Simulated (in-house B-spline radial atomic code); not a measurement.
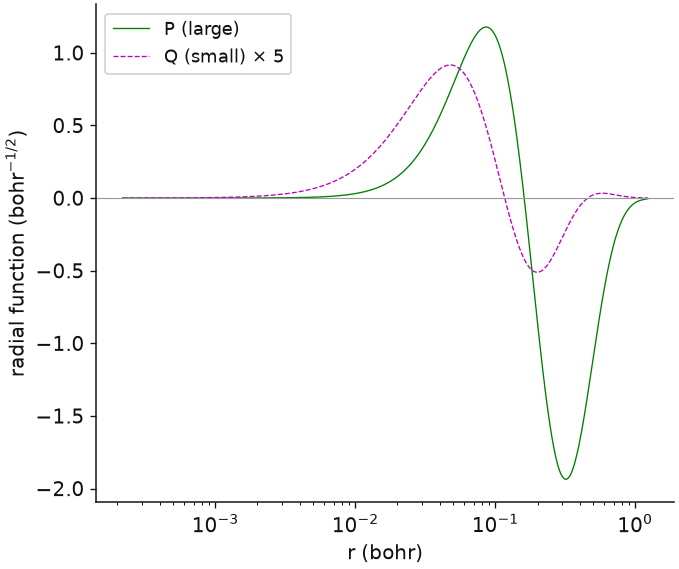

U³³⁺ (Z = 92, 59 electrons); electrons: [Kr] 4d10 4f13 (open shells shared over both j by 2j + 1). Theory: Dirac-Hartree-Fock, average of configuration, Fermi nucleus, basis-set limit (computed with an in-house B-spline radial code).

```
Z = 92
electrons = 59.0
configuration = [Kr] 4d10 4f13
hamiltonian = dirac
method = hf
spin_polarised = False
nucleus = fermi
rms_radius = 5.8571
mass_number = 238
atomic_mass = 238.050786936
speed_of_light = 137.035999084
```

The plot shows the large and small radial components of one occupied spinor.

> Which spinor (n, l, j) is it?

It is 4d3/2. The spinor has κ = 2: the large component has l = 2 and 1 radial node (r = 0.161 bohr), the small one has l = 1. The small component carries 0.31 % of the norm; ⟨r⟩ = 0.341 bohr and the eigenvalue is −1761 eV. The nodes of P give n − l − 1 and its extent picks the shell; Q has as many nodes as P for κ < 0 and one more for κ > 0.

Time and hardware: a run of the calculation behind this took 0.77 s on one thread (processor not recorded).
